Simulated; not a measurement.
## Geometry relaxation of BH3O3

System: BH3O3.
Method: HF/6-31G*, RHF.

The geometry comes from this level: PBE0-D4/def2-TZVP. Figures and captions count atoms from 1; the log counts them from 0 in places.

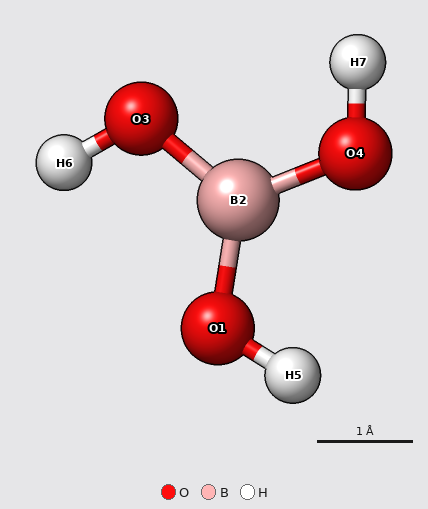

Figure 1. The starting structure (ball-and-stick view, seen at a tilt; atoms are numbered from 1 in the order of the input). Bond lengths as drawn: B–O 1.37 Å and H–O 0.96 Å.

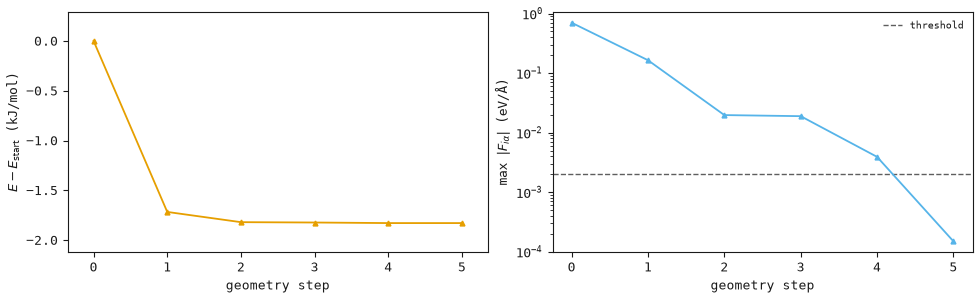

Figure 2. Progress of the relaxation, step by step (the first geometry is step 0 here and step 1 in the log). The largest moves after the best rigid fit, 0.013 Å, are those of H5, H6 and H7. By element the largest moves are H 0.013 Å, O 0.009 Å. B stays in place. Among the contacts that change: O1–H5 0.960 → 0.947 Å, B2–O3 1.366 → 1.358 Å. Over 5 geometry steps the energy falls by 1.83 kJ/mol. Largest force component: 0.7 eV/Å at the start, 0.00015 eV/Å at the end. (Atoms are counted from 1 in the order of the input.)

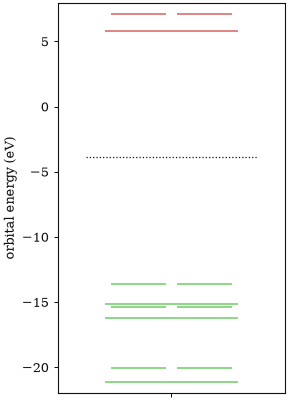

Figure 3. Orbital energies near the frontier; the dotted line parts filled from empty levels, and levels within 0.02 eV of each other stand side by side. Highest filled −13.60 eV, lowest empty 5.81 eV, 19.41 eV apart.

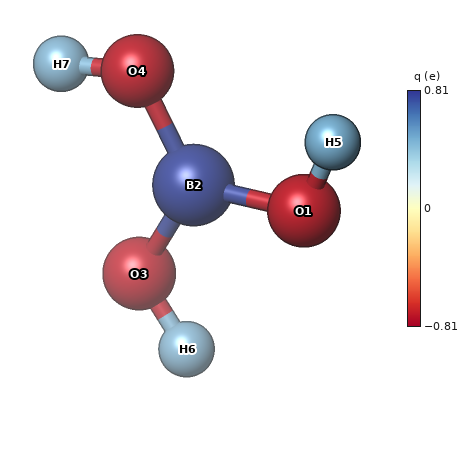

Figure 4. Mulliken charges, as the colour of each atom (ball-and-stick view, seen at a tilt; atoms are numbered from 1 in the order of the input). By element: O −0.72, B +0.77 and H +0.46 e.

The input and output of the run follow.

Input
```yaml
crystal:
  periodic: [false, false, false]
  atoms:
    - {symbol: O, position_ang: [-1.329950, -0.251650, 0.184550]}
    - {symbol: B, position_ang: [-0.000000, 0.000000, -0.000010]}
    - {symbol: O, position_ang: [0.430260, 1.279290, -0.210830]}
    - {symbol: O, position_ang: [0.899670, -1.027640, 0.026210]}
    - {symbol: H, position_ang: [-1.506600, -1.184610, 0.322580]}
    - {symbol: H, position_ang: [-0.292710, 1.910130, -0.207270]}
    - {symbol: H, position_ang: [1.799320, -0.725540, -0.115220]}
basis:
  gaussian:
    orbitals: "6-31G*"
output:
  orbitals: {seedname: orbitals}
hamiltonian:
  xc: hf
relax:
  f_tol: 0.002
```

Launched with:
```bash
dft run job.yaml --threads 1 --pin off --max-ram 2610MiB --events-out events.jsonl --progress --plain --runs-dir runs
```

What the program printed
```
The last accepted step is kept in runs//last_step.txt (removed where the run ends without a failure and the disk answers)
Functional definition: HF
  name "HF"
  exchange = exact_x
  correlation = 0
677 factors; integrals over basis functions are off by at most 3.8e-4 eV
mean field evaluation 1: about -6831.3192 eV, gradient 4.5e1 eV
mean field evaluation 2: about -6831.3193 eV, gradient 4.5e1 eV
mean field evaluation 4: about -6834.9629 eV, gradient 2.6e0 eV
mean field evaluation 8: about -6834.9837 eV, gradient 2.3e-5 eV
mean field -6834.98371306 eV, -251.1810185367 hartree, gradient 4.1e-5 eV, S^2 0.000000; 0 other end points of the search recorded, 0 dependent functions left out
the calculation of the forces begins
reference -6834.98371306 eV, -251.1810185367 hartree; 16, 16 occupied and 50, 50 virtual orbitals, 677 factors
relax step   1: F+E_penalty+E_count = -6834.98371306 eV  Δ(F+E_penalty+E_count) = +0.000e0 eV  max|allowed force component| = 7.023e-1 eV/Å  Δτ_max = 0.0000 Å  (23 SCF iters, accepted)
these checks for a lower state are left out or cut short: starts, cluster_reference, orbital_swaps, neighbouring_geometries, increment
677 factors; integrals over basis functions are off by at most 3.7e-4 eV
mean field -6835.00151091 eV, -251.1816725956 hartree, gradient 7.8e-5 eV, S^2 0.000000; 0 other end points of the search recorded, 0 dependent functions left out
the calculation of the forces begins
reference -6835.00151091 eV, -251.1816725956 hartree; 16, 16 occupied and 50, 50 virtual orbitals, 677 factors
relax step   2: F+E_penalty+E_count = -6835.00151091 eV  Δ(F+E_penalty+E_count) = -1.780e-2 eV  max|allowed force component| = 1.647e-1 eV/Å  Δτ_max = 0.0125 Å  (22 SCF iters, accepted)
these checks for a lower state are left out or cut short: starts, cluster_reference, orbital_swaps, neighbouring_geometries, increment
677 factors; integrals over basis functions are off by at most 3.6e-4 eV
mean field evaluation 16: about -6835.0016 eV, gradient 3.4e-4 eV
mean field -6835.00257613 eV, -251.1817117415 hartree, gradient 7.6e-5 eV, S^2 0.000000; 0 other end points of the search recorded, 0 dependent functions left out
the calculation of the forces begins
reference -6835.00257613 eV, -251.1817117415 hartree; 16, 16 occupied and 50, 50 virtual orbitals, 677 factors
relax step   3: F+E_penalty+E_count = -6835.00257613 eV  Δ(F+E_penalty+E_count) = -1.065e-3 eV  max|allowed force component| = 1.975e-2 eV/Å  Δτ_max = 0.0029 Å  (22 SCF iters, accepted)
these checks for a lower state are left out or cut short: starts, cluster_reference, orbital_swaps, neighbouring_geometries, increment
677 factors; integrals over basis functions are off by at most 3.6e-4 eV
mean field -6835.00261241 eV, -251.1817130748 hartree, gradient 7.6e-5 eV, S^2 0.000000; 0 other end points of the search recorded, 0 dependent functions left out
the calculation of the forces begins
reference -6835.00261241 eV, -251.1817130748 hartree; 16, 16 occupied and 50, 50 virtual orbitals, 677 factors
relax step   4: F+E_penalty+E_count = -6835.00261241 eV  Δ(F+E_penalty+E_count) = -3.628e-5 eV  max|allowed force component| = 1.893e-2 eV/Å  Δτ_max = 0.0048 Å  (22 SCF iters, accepted)
these checks for a lower state are left out or cut short: starts, cluster_reference, orbital_swaps, neighbouring_geometries, increment
677 factors; integrals over basis functions are off by at most 3.6e-4 eV
mean field -6835.00267114 eV, -251.1817152333 hartree, gradient 7.6e-5 eV, S^2 0.000000; 0 other end points of the search recorded, 0 dependent functions left out
the calculation of the forces begins
reference -6835.00267114 eV, -251.1817152333 hartree; 16, 16 occupied and 50, 50 virtual orbitals, 677 factors
relax step   5: F+E_penalty+E_count = -6835.00267114 eV  Δ(F+E_penalty+E_count) = -5.874e-5 eV  max|allowed force component| = 3.926e-3 eV/Å  Δτ_max = 0.0021 Å  (23 SCF iters, accepted)
these checks for a lower state are left out or cut short: starts, cluster_reference, orbital_swaps, neighbouring_geometries, increment
677 factors; integrals over basis functions are off by at most 3.6e-4 eV
mean field evaluation 32: about -6835.0027 eV, gradient 2.6e-5 eV
mean field -6835.00267146 eV, -251.1817152450 hartree, gradient 2.5e-5 eV, S^2 0.000000; 0 other end points of the search recorded, 0 dependent functions left out
the calculation of the forces begins
reference -6835.00267146 eV, -251.1817152450 hartree; 16, 16 occupied and 50, 50 virtual orbitals, 677 factors
relax step   6: F+E_penalty+E_count = -6835.00267146 eV  Δ(F+E_penalty+E_count) = -3.178e-7 eV  max|allowed force component| = 1.503e-4 eV/Å  Δτ_max = 0.0001 Å  (14 SCF iters, accepted)
677 factors; integrals over basis functions are off by at most 3.6e-4 eV
mean field -6835.00267146 eV, -251.1817152450 hartree, gradient 2.5e-5 eV, S^2 0.000000; 1 other end points of the search recorded, 0 dependent functions left out
the calculation of the forces begins
reference -6835.00267146 eV, -251.1817152450 hartree; 16, 16 occupied and 50, 50 virtual orbitals, 677 factors
Total energy: -6835.00267146 eV, -251.1817152450 hartree
Atom 0 at    -1.321347    -0.254524     0.183947 Å, force     0.000118     0.000097    -0.000047 eV/Å
Atom 1 at    -0.000002    -0.000003    -0.000002 Å, force     0.000004     0.000004     0.000063 eV/Å
Atom 2 at     0.423583     1.273319    -0.209285 Å, force     0.000017    -0.000150    -0.000005 eV/Å
Atom 3 at     0.897760    -1.018803     0.025343 Å, force    -0.000137     0.000055    -0.000013 eV/Å
Atom 4 at    -1.498614    -1.174315     0.320336 Å, force    -0.000018    -0.000081     0.000013 eV/Å
Atom 5 at    -0.287684     1.897924    -0.206335 Å, force    -0.000057     0.000056    -0.000000 eV/Å
Atom 6 at     1.786294    -0.723617    -0.113996 Å, force     0.000073     0.000019    -0.000010 eV/Å
Dipole moment:    -0.000001    -0.000000    -0.000003 e Å
```

Trajectory as extended XYZ (Å, eV, eV/Å), 6 frames, from step=1 to step=6
```
7
Properties=species:S:1:pos:R:3:forces:R:3 step=1 energy=-6834.98371
O    -1.3299   -0.2516    0.1845    0.2497  -0.6235   0.0501
B     0.0000    0.0000    0.0000   -0.0002   0.0002  -0.0003
O     0.4303    1.2793   -0.2108   -0.6620   0.1033   0.0632
O     0.8997   -1.0276    0.0262    0.4121   0.5194  -0.1127
H    -1.5066   -1.1846    0.3226    0.1402   0.7023  -0.1048
H    -0.2927    1.9101   -0.2073    0.5404  -0.4810  -0.0015
H     1.7993   -0.7255   -0.1152   -0.6802  -0.2207   0.1059
7
Properties=species:S:1:pos:R:3:forces:R:3 step=2 energy=-6835.00151
O    -1.3244   -0.2528    0.1841    0.1180  -0.1237   0.0019
B     0.0000    0.0000    0.0000   -0.0001   0.0002   0.0004
O     0.4266    1.2750   -0.2099   -0.1647  -0.0387   0.0237
O     0.8978   -1.0223    0.0258    0.0467   0.1621  -0.0259
H    -1.4979   -1.1758    0.3205    0.0094   0.1367  -0.0184
H    -0.2893    1.8981   -0.2061    0.1138  -0.0782  -0.0032
H     1.7872   -0.7223   -0.1143   -0.1232  -0.0583   0.0215
7
Properties=species:S:1:pos:R:3:forces:R:3 step=3 energy=-6835.00258
O    -1.3217   -0.2532    0.1838    0.0172  -0.0102  -0.0004
B     0.0000    0.0000    0.0000   -0.0001  -0.0001  -0.0009
O     0.4249    1.2730   -0.2094   -0.0171  -0.0095   0.0035
O     0.8968   -1.0198    0.0256    0.0001   0.0197  -0.0022
H    -1.4961   -1.1736    0.3200   -0.0167  -0.0011   0.0020
H    -0.2883    1.8954   -0.2059    0.0071   0.0150  -0.0027
H     1.7844   -0.7218   -0.1140    0.0095  -0.0138   0.0006
7
Properties=species:S:1:pos:R:3:forces:R:3 step=4 energy=-6835.00261
O    -1.3213   -0.2557    0.1841    0.0010   0.0189  -0.0025
B     0.0000    0.0000    0.0000    0.0000   0.0000   0.0000
O     0.4226    1.2738   -0.2092    0.0159  -0.0105  -0.0005
O     0.8987   -1.0182    0.0252   -0.0169  -0.0084   0.0030
H    -1.5006   -1.1749    0.3206    0.0109  -0.0079  -0.0003
H    -0.2872    1.8999   -0.2066   -0.0122  -0.0054   0.0021
H     1.7878   -0.7251   -0.1140    0.0013   0.0133  -0.0018
7
Properties=species:S:1:pos:R:3:forces:R:3 step=5 energy=-6835.00267
O    -1.3213   -0.2545    0.1839   -0.0030  -0.0026   0.0007
B     0.0000    0.0000    0.0000    0.0000   0.0000   0.0000
O     0.4236    1.2733   -0.2093   -0.0008   0.0039  -0.0004
O     0.8977   -1.0188    0.0253    0.0038  -0.0013  -0.0003
H    -1.4986   -1.1743    0.3203    0.0003   0.0020  -0.0003
H    -0.2877    1.8979   -0.2063    0.0016  -0.0013   0.0000
H     1.7863   -0.7236   -0.1140   -0.0019  -0.0007   0.0003
7
Properties=species:S:1:pos:R:3:forces:R:3 step=6 energy=-6835.00267
O    -1.3213   -0.2545    0.1839    0.0001   0.0001   0.0000
B     0.0000    0.0000    0.0000    0.0000   0.0000   0.0001
O     0.4236    1.2733   -0.2093    0.0000  -0.0001   0.0000
O     0.8978   -1.0188    0.0253   -0.0001   0.0001   0.0000
H    -1.4986   -1.1743    0.3203    0.0000  -0.0001   0.0000
H    -0.2877    1.8979   -0.2063   -0.0001   0.0001   0.0000
H     1.7863   -0.7236   -0.1140    0.0001   0.0000   0.0000
```

Results in brief

| quantity | value |
| --- | --- |
| outcome | converged |
| total energy | −251.181715 hartree |
| basis functions | 66 |
| largest force | 0.000 eV/Å |
| SCF solution under orbital rotations | stable |
| HOMO | −13.60 eV |
| LUMO | 5.81 eV |
| dipole moment | 0.00 D |
| hardware | 1 thread of Arm Neoverse V1, 112 GiB of memory available, shared host |
| wall time | 6 s |
| peak memory | 0.1 GiB |
